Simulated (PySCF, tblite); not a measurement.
# C2H6S: changes of charge, part 2 of 2

tblite 0.8.0 and PySCF 2.14.0. Atoms count from 0. Earlier steps stand in the parts before.

## Step 10: Optimising the geometry at PBE0-D3(BJ)/ma-def2-SVP

This step treats C2H6S+ (doublet), labelled `C[S+]C` (the label fixes atoms and charge, not where charge and spin sit).

What the job is given:

```
{"job": {"xc": "PBE0", "basis": "ma-def2-SVP", "d3": "d3bj", "grid": 1, "kind": "geom"}, "charge": 1, "multiplicity": 2}
C      1.383293     0.095050     0.130495
S      0.060366     0.559086    -0.967485
C     -1.368554    -0.063206    -0.106023
H      1.275248    -0.937696     0.459271
H      2.329107     0.231721    -0.389480
H      1.372828     0.739001     1.012516
H     -1.407254    -1.151027    -0.195594
H     -2.260518     0.355449    -0.567337
H     -1.330814     0.192284     0.952018
```

What it wrote:

```text
step   0  E = -477.27863494  max force = 0.009411
step   1  E = -477.27964195  max force = 0.001532
step   2  E = -477.27965432  max force = 0.000533
step   3  E = -477.27966598  max force = 0.000463
step   4  E = -477.27967029  max force = 0.000134
optimisation converged
```

It took 14 s on 1 thread of Arm Neoverse V1, shared host.

Relaxation path:

| step | energy from step 0 (eV) | largest force component (eV/Å) |
| --- | --- | --- |
| 0 | 0.0000 | 0.4839 |
| 1 | -0.0274 | 0.0788 |
| 2 | -0.0277 | 0.0274 |
| 3 | -0.0281 | 0.0238 |
| 4 | -0.0282 | 0.0069 |

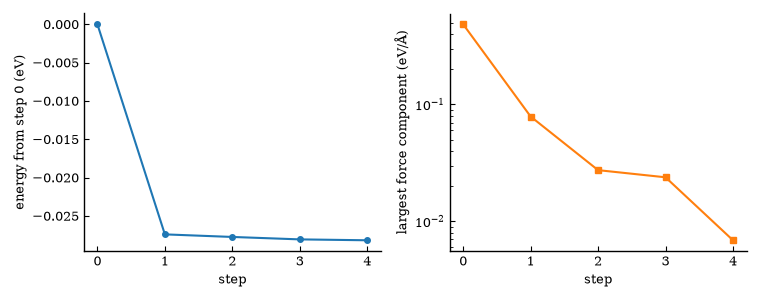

Energy and force, step by step.

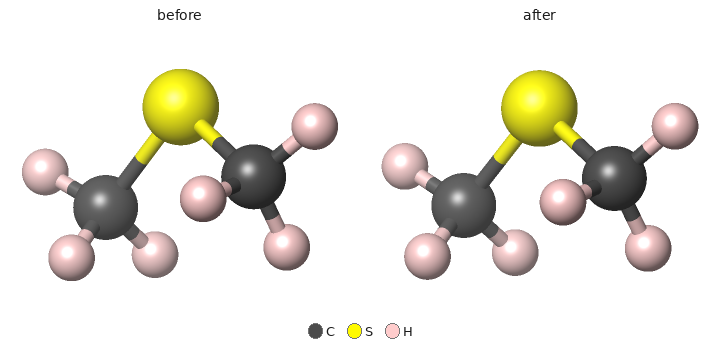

Before and after, at one scale.

Close pairs (by a distance rule), those that changed most:

| bond | before (Å) | after (Å) | change (Å) |
| --- | --- | --- | --- |
| C0–H5 | 1.092 | 1.106 | +0.014 |
| C2–H6 | 1.092 | 1.106 | +0.014 |
| C2–H8 | 1.089 | 1.103 | +0.013 |
| C0–H3 | 1.089 | 1.102 | +0.013 |
| C0–H4 | 1.088 | 1.099 | +0.011 |
| C2–H7 | 1.088 | 1.099 | +0.011 |
| S1–C2 | 1.781 | 1.774 | -0.007 |
| C0–S1 | 1.781 | 1.774 | -0.007 |

The next job starts from the end point, and lists it.

| at the end point | value |
| --- | --- |
| point group (found at 0.08 Å tolerance) | C2 |
| rotational constants (GHz, main isotopes) | 19.707, 7.392, 5.774 |
| ⟨S²⟩ | 0.754 |

## Step 11: Harmonic vibrations (C₂H₆S+ (doublet), C[S+]C): PBE0-D3(BJ)/ma-def2-SVP

What the job is given:

```
{"job": {"xc": "PBE0", "basis": "ma-def2-SVP", "d3": "d3bj", "grid": 2, "kind": "hessian"}, "charge": 1, "multiplicity": 2}
C      1.396779     0.073192     0.150242
S      0.074911     0.572241    -0.922618
C     -1.382534    -0.044696    -0.120875
H      1.272470    -0.980137     0.450227
H      2.342977     0.228343    -0.386111
H      1.374048     0.710323     1.054366
H     -1.399404    -1.146378    -0.217596
H     -2.256149     0.386250    -0.628657
H     -1.369542     0.220625     0.949232
```

What it wrote:

```text
coarse grid: 7520 points
cycle   1  E = -477.2064561007  dE =  3.844e-01  |g| = 2.012e-01  |ddm| = 1.992e+00
cycle   2  E = -477.2104396409  dE = -3.984e-03  |g| = 1.918e-01  |ddm| = 5.822e-01
cycle   3  E = -477.2316111593  dE = -2.117e-02  |g| = 3.054e-02  |ddm| = 2.744e-01
cycle   4  E = -477.2321309926  dE = -5.198e-04  |g| = 1.284e-02  |ddm| = 4.591e-02
cycle   5  E = -477.2322358566  dE = -1.049e-04  |g| = 2.033e-03  |ddm| = 1.726e-02
cycle   6  E = -477.2322412211  dE = -5.365e-06  |g| = 8.669e-04  |ddm| = 4.936e-03
final grid: 66400 points
cycle   7  E = -477.2796760864  dE = -9.890e-06  |g| = 4.941e-03  |ddm| = 1.658e-02
cycle   8  E = -477.2796693272  dE =  6.759e-06  |g| = 6.083e-03  |ddm| = 1.099e-02
cycle   9  E = -477.2796892665  dE = -1.994e-05  |g| = 1.253e-04  |ddm| = 6.221e-03
cycle  10  E = -477.2796892835  dE = -1.709e-08  |g| = 5.865e-05  |ddm| = 2.566e-04
cycle  11  E = -477.2796892878  dE = -4.219e-09  |g| = 1.628e-05  |ddm| = 1.375e-04
cycle  12  E = -477.2796892881  dE = -3.531e-10  |g| = 6.017e-06  |ddm| = 4.748e-05
cycle  13  E = -477.2796892881  dE = -2.797e-11  |g| = 3.332e-06  |ddm| = 1.294e-05
converged SCF energy = -477.2796892881

mode    cm-1
  1      88.8
  2     111.2
  3     287.0
  4     711.6
  5     752.4
  6     818.7
  7     858.3
  8     908.8
  9    1044.2
 10    1296.2
 11    1315.1
 12    1379.6
 13    1382.7
 14    1406.1
 15    1410.8
 16    3025.2
 17    3033.7
 18    3139.6
 19    3141.1
 20    3204.4
 21    3205.5
ZPE 194.519  H(298)-E 210.683  G(298)-E 122.343 kJ/mol  S 296.29 J/(mol K)
```

Run time: 2 min. Hardware: 1 thread of Arm Neoverse V1, shared host; peak memory 1.5 GiB.

Zero-point energy 194.52 kJ/mol (xTB gave 189.14).

## Step 12: Single point (C2H6S): wB97X-D3(BJ)/ma-def2-TZVP

Geometry: PBE0-D3(BJ)/ma-def2-SVP, that of another charge or spin state.

Settings changed since step 11:

```diff
@@ -1,2 +1,2 @@
-{"job": {"xc": "PBE0", "basis": "ma-def2-SVP", "d3": "d3bj", "grid": 2, "kind": "hessian"}, "charge": 1, "multiplicity": 2}
+{"job": {"kind": "sp", "xc": "wB97X", "basis": "ma-def2-TZVP", "d3": "d3bj", "grid": 2}, "charge": 0, "multiplicity": 1}
 C      1.396779     0.073192     0.150242
```

What it wrote:

```text
coarse grid: 7520 points
cycle   1  E = -478.1015113674  dE =  1.436e-01  |g| = 2.154e-01  |ddm| = 1.920e+00
cycle   2  E = -478.1154620213  dE = -1.395e-02  |g| = 1.213e-01  |ddm| = 3.424e-01
cycle   3  E = -478.1188687186  dE = -3.407e-03  |g| = 3.003e-02  |ddm| = 1.089e-01
cycle   4  E = -478.1191182365  dE = -2.495e-04  |g| = 7.040e-03  |ddm| = 3.417e-02
cycle   5  E = -478.1191402030  dE = -2.197e-05  |g| = 2.098e-03  |ddm| = 1.524e-02
cycle   6  E = -478.1191420679  dE = -1.865e-06  |g| = 6.414e-04  |ddm| = 4.373e-03
final grid: 66400 points
cycle   7  E = -478.1161758400  dE = -2.301e-05  |g| = 2.823e-03  |ddm| = 1.967e-02
cycle   8  E = -478.1161768110  dE = -9.710e-07  |g| = 2.147e-03  |ddm| = 2.955e-03
cycle   9  E = -478.1161777772  dE = -9.663e-07  |g| = 1.373e-04  |ddm| = 1.258e-03
cycle  10  E = -478.1161777890  dE = -1.180e-08  |g| = 4.698e-05  |ddm| = 3.324e-04
cycle  11  E = -478.1161777902  dE = -1.151e-09  |g| = 1.567e-05  |ddm| = 9.640e-05
converged SCF energy = -478.1161777902
```

Wall time 3.5 s (1 thread of Arm Neoverse V1, shared host); peak memory 0.57 GiB.

## Step 13: Single point (C₂H₆S+ (doublet), C[S+]C): wB97X-D3(BJ)/ma-def2-TZVP

Geometry: PBE0-D3(BJ)/ma-def2-SVP.

Settings changed since step 12:

```diff
@@ -1,2 +1,2 @@
-{"job": {"kind": "sp", "xc": "wB97X", "basis": "ma-def2-TZVP", "d3": "d3bj", "grid": 2}, "charge": 0, "multiplicity": 1}
+{"job": {"kind": "sp", "xc": "wB97X", "basis": "ma-def2-TZVP", "d3": "d3bj", "grid": 2}, "charge": 1, "multiplicity": 2}
 C      1.396779     0.073192     0.150242
```

What it wrote:

```text
final grid: 66400 points
cycle   1  E = -477.7875795044  dE = -3.491e-02  |g| = 1.675e-01  |ddm| = 4.460e-01
cycle   2  E = -477.7958899989  dE = -8.310e-03  |g| = 1.063e-01  |ddm| = 2.280e-01
cycle   3  E = -477.8000881269  dE = -4.198e-03  |g| = 8.517e-03  |ddm| = 8.039e-02
cycle   4  E = -477.8001655352  dE = -7.741e-05  |g| = 4.386e-03  |ddm| = 1.117e-02
cycle   5  E = -477.8001939473  dE = -2.841e-05  |g| = 1.360e-03  |ddm| = 7.547e-03
cycle   6  E = -477.8001980847  dE = -4.137e-06  |g| = 3.958e-04  |ddm| = 2.607e-03
cycle   7  E = -477.8001984323  dE = -3.477e-07  |g| = 7.517e-05  |ddm| = 8.830e-04
cycle   8  E = -477.8001984418  dE = -9.491e-09  |g| = 2.412e-05  |ddm| = 1.509e-04
converged SCF energy = -477.8001984418
```

It took 6 s on 1 thread of Arm Neoverse V1, shared host; peak memory 0.59 GiB.

## Step 14: Single point (C2H6S− (doublet)): wB97X-D3(BJ)/ma-def2-TZVP

Geometry: PBE0-D3(BJ)/ma-def2-SVP, that of another charge or spin state.

What the job is given:

```
{"job": {"kind": "sp", "xc": "wB97X", "basis": "ma-def2-TZVP", "d3": "d3bj", "grid": 2}, "charge": -1, "multiplicity": 2}
C      1.376964     0.075840     0.135580
S      0.059719     0.574333    -0.991189
C     -1.369261    -0.054122    -0.087245
H      1.405801    -1.017023     0.262778
H      2.325713     0.400572    -0.313622
H      1.270929     0.559876     1.118354
H     -1.319697    -1.146927     0.034042
H     -2.261081     0.192238    -0.679856
H     -1.461858     0.423384     0.900100
```

What it wrote:

```text
final grid: 66400 points
cycle   1  E = -478.0776070720  dE = -9.646e-04  |g| = 2.274e-02  |ddm| = 9.910e-01
cycle   2  E = -478.0778029382  dE = -1.959e-04  |g| = 1.891e-02  |ddm| = 3.105e-01
cycle   3  E = -478.0780045886  dE = -2.017e-04  |g| = 2.563e-03  |ddm| = 1.200e-01
cycle   4  E = -478.0780541127  dE = -4.952e-05  |g| = 1.962e-03  |ddm| = 2.919e-01
cycle   5  E = -478.0781270892  dE = -7.298e-05  |g| = 1.486e-03  |ddm| = 5.953e-01
cycle   6  E = -478.0782072060  dE = -8.012e-05  |g| = 6.954e-04  |ddm| = 1.144e+00
cycle   7  E = -478.0782246074  dE = -1.740e-05  |g| = 2.134e-04  |ddm| = 7.445e-01
cycle   8  E = -478.0782247750  dE = -1.675e-07  |g| = 8.615e-05  |ddm| = 3.629e-02
cycle   9  E = -478.0782248716  dE = -9.663e-08  |g| = 2.053e-05  |ddm| = 5.291e-02
cycle  10  E = -478.0782248740  dE = -2.390e-09  |g| = 9.919e-06  |ddm| = 6.360e-03
converged SCF energy = -478.0782248740
```

Run time: 7.2 s. Hardware: 1 thread of Arm Neoverse V1, shared host; peak memory 0.58 GiB.

## Step 15: Changes of charge: wB97X-D3(BJ)/ma-def2-TZVP

This step combines the energies above: geometries from PBE0-D3(BJ)/ma-def2-SVP, zero-point and thermal terms from PBE0-D3(BJ)/ma-def2-SVP.

Settings changed since step 14:

```diff
@@ -1,2 +1,2 @@
-{"job": {"kind": "sp", "xc": "wB97X", "basis": "ma-def2-TZVP", "d3": "d3bj", "grid": 2}, "charge": -1, "multiplicity": 2}
+{"job": {"kind": "rx", "dirs": [1, -1], "geom": {"xc": "PBE0", "basis": "ma-def2-SVP", "d3": "d3bj", "grid": 1}, "hess": 1, "level": {"xc": "wB97X", "basis": "ma-def2-TZVP", "d3": "d3bj"}}, "charge": 0, "multiplicity": 1}
 C      1.376964     0.075840     0.135580
```

Output (the driver's rows laid out field by field):

```text
ionisation and electron attachment, wB97X-D3(BJ)/ma-def2-TZVP // PBE0-D3(BJ)/ma-def2-SVP

row 1
  change                  oxidation
  charge                  1
  multiplicity            2
  vertical_ev             8.7483
  vertical_s2             0.755
  formula                 C2H6S
  smiles                  C[S+]C
  kept                    yes
  pieces                  1
  point_group             C2
  adiabatic_electronic_ev 8.6817
  adiabatic_ev            8.6375
  free_energy_ev          8.6072
  s2                      0.755
  bonds_moved             1 2 1.804 1.774; 0 1 1.804 1.774; 0 5 1.101 1.106; 2 6 1.101 1.106
  spin_on                 1 S 0.913
  charge_moved            1 S 0.672
  vertical_back_ev        8.5982
  relaxation_parent_ev    0.0835
  relaxation_ion_ev       0.0666
  reorganisation_ev       0.1501

row 2
  change                  reduction
  charge                  -1
  multiplicity            2
  vertical_ev             -1.1162
  vertical_s2             0.75
  unbound                 yes
```

Wall time 3.8 min (1 thread of Arm Neoverse V1, shared host); peak memory 0.58 GiB.

Energy taken up on oxidation, or given off on reduction (eV; adiabatic with zero-point energy):

| change | product | vertical | adiabatic | free energy | reorganisation | ⟨S²⟩ |
| --- | --- | --- | --- | --- | --- | --- |
| oxidation (multiplicity 2) | C[S+]C | 8.75 | 8.64 | 8.61 | 0.15 | 0.76 |
| reduction (multiplicity 2) | – | -1.12 | – | – | – | – |

On oxidation to multiplicity 2 charge changes most on S1 (+0.67 e); the spin sits on S1 (0.91); the bond S1–C2 goes from 1.804 to 1.774 Å.

## Step 16: Summary of results

The summary covers parts 1 to 2.

| quantity | value |
| --- | --- |
| strongest single infrared mode (GFN2-xTB) | 1007 cm⁻¹, 28 km/mol |
| zero-point energy (GFN2-xTB) | 46.4 kcal/mol |
| point group | C2v |
| rotational constants (main isotopes) | 17.97, 7.52, 5.69 GHz |
| ionisation energy (wB97X-D3(BJ)/ma-def2-TZVP) | vertical 8.75 eV, adiabatic 8.64 eV |
| electron affinity (wB97X-D3(BJ)/ma-def2-TZVP) | vertical -1.12 eV (unbound: the value hangs on the basis) |

All 21 modes are real, so the xTB geometry is a minimum. The strongest single mode, at 1007 cm⁻¹, is spread over many atoms; the largest shares are those of H7, H4. Unscaled tight-binding wavenumbers are off by several per cent, some by more. Its intensities can rank the bands wrongly. Over 3 steps the energy fell by 0.032 eV; of the close pairs, C0–H4 changed most, 1.084 to 1.099 Å (PBE0/ma-def2-SVP). At wB97X-D3(BJ)/ma-def2-TZVP, relaxation with the zero-point term after oxidation moves the energy taken up from 8.75 eV (vertical) to 8.64 eV (adiabatic, with zero-point energy).
